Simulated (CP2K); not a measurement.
# The O K edge of benzoic acid in the gas phase

Benzoic acid (C₇H₆O₂) as a free molecule: its O 1s excitations, computed by linear-response time-dependent DFT in CP2K (PBE with 45 % exact exchange, aug-cc-pVDZ basis) at a relaxed geometry; the core level is corrected by the GW2X method. Each line is drawn as a Gaussian of 0.4 eV full width. Dashed lines mark the ionisation thresholds.

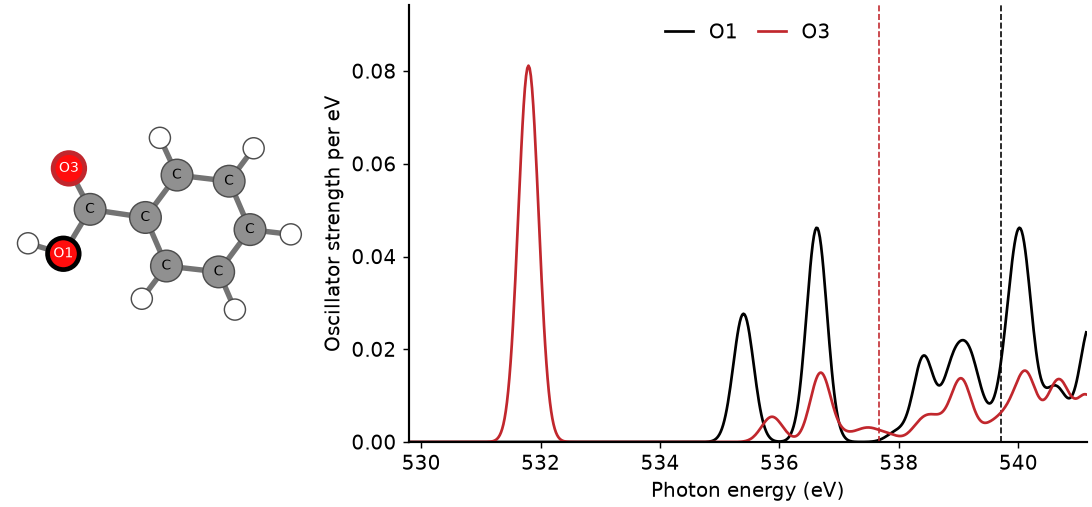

The first maxima lie at 531.8 eV for O3 (bonded to C) and 535.4 eV for O1 (bonded to C and H). The level of O1 is the deepest: its ionisation energy, 539.7 eV, exceeds that of O3 by 2.0 eV. Vibrations and relativity are left out; lines and thresholds can be off by up to about 3 eV. Above the threshold the continuum is cut into single lines by the finite basis, so their positions mean little.

Measured cost: 60 s on 2 threads of Arm Neoverse V1, shared host (CP2K, core-level spectrum, PBEh(45%), all-electron, C7H6O2, 15 atoms, basis aug-cc-pVDZ).
